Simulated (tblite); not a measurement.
# Frequency calculation, with input and output: C4H12FSi2

System: C4H12FSi2, multiplicity 2.
Method: GFN2-xTB harmonic vibrations, gas phase (tblite 0.8.0).

It belongs to a series of runs on one base structure; here: H removed from sp3 C.

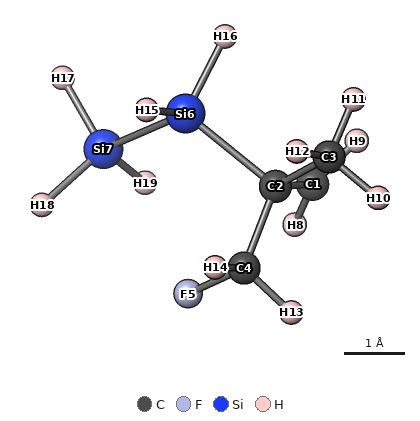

Fig. 1: The structure (ball-and-stick view, seen at a tilt; atoms are numbered from 1 in the order of the input). Bond lengths as drawn: C–C 1.45 to 1.52 Å, C–F 1.38 Å, C–H 1.07 to 1.10 Å, C–Si 1.97 Å, H–Si 1.46 to 1.48 Å and Si–Si 2.31 Å.

## Summary

- outcome: converged
- total energy: −619.9808 eV
- zero-point energy: 86.2900 kcal/mol
- hardware: 1 CPU thread, shared host
- wall time: 0.79 s
- peak memory: 0.18 GiB

## Input
```
{"job": {"kind": "ir", "xc": "GFN2-xTB", "basis": "xTB"}, "charge": 0, "multiplicity": 2}
C     -0.349116    -0.829356    -1.395171
C     -0.768362    -0.076962    -0.226187
C     -2.105436    -0.538614     0.341842
C     -0.823595     1.423496    -0.479206
F      0.406427     1.920740    -0.847861
Si     0.666743    -0.452541     1.067044
Si     2.753940     0.111919     0.265863
H      0.286364    -0.381504    -2.133547
H     -0.634400    -1.855334    -1.516474
H     -2.913395    -0.306060    -0.352464
H     -2.093492    -1.613043     0.501032
H     -2.317743    -0.052507     1.291861
H     -1.513868     1.668080    -1.295748
H     -1.118278     1.965643     0.425628
H      0.272126     0.238768     2.314381
H      0.457372    -1.877556     1.362716
H      3.753166    -0.713394     0.956996
H      3.106281     1.505041     0.538508
H      2.925464    -0.127565    -1.167452
```

The first line tells a small driver script what to run in tblite; the rest is the geometry in Å.

Launch command:
```bash
OMP_NUM_THREADS=1 python <driver script> task.json out
```

## What the program printed
```
mode    cm-1     km/mol
  1      43.3      0.37
  2      61.2      0.45
  3      90.0      2.64
  4     117.7      1.39
  5     141.9     14.61
  6     196.8      9.08
  7     216.5      0.67
  8     250.9     12.30
  9     301.4     11.92
 10     328.5      0.18
 11     356.4      4.59
 12     384.2     49.56
 13     439.4     89.77
 14     461.5      6.99
 15     478.0      1.57
 16     487.3      2.98
 17     500.5      8.03
 18     560.8      8.84
 19     596.9      3.80
 20     678.6    553.69
 21     777.5    471.10
 22     802.4    129.02
 23     813.1    104.46
 24     827.2    149.98
 25     879.2      9.92
 26     910.9      2.31
 27     985.8     13.67
 28     989.8      7.24
 29    1037.0     64.59
 30    1084.9     11.41
 31    1191.3      4.25
 32    1222.8      7.71
 33    1272.1      4.28
 34    1330.1      7.13
 35    1404.9      0.76
 36    1418.2      3.86
 37    1459.2      0.79
 38    1497.3      1.31
 39    1503.1      5.69
 40    2099.9    295.56
 41    2193.9    152.25
 42    2209.5    401.65
 43    2254.3    267.47
 44    2262.3    289.83
 45    2918.5     42.04
 46    2941.6     35.87
 47    2993.7     47.67
 48    3022.1     30.24
 49    3047.9     17.51
 50    3138.6     13.72
 51    3179.7     31.64
```

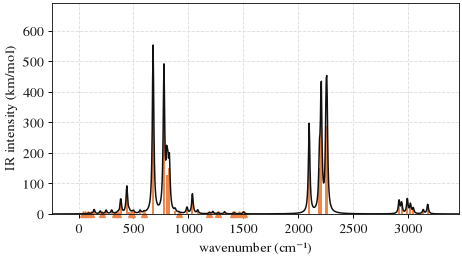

Fig. 2: Harmonic infrared spectrum, unscaled: sticks (degenerate modes added up, dark ones marked on the axis) with a Lorentzian envelope of 16 cm⁻¹ full width, scaled to the tallest stick. 51 modes from 43 to 3180 cm⁻¹, none imaginary. The strongest line is at 679 cm⁻¹ (554 km/mol).

Hardware used: one thread of Arm Neoverse V1. The machine was shared with other jobs.
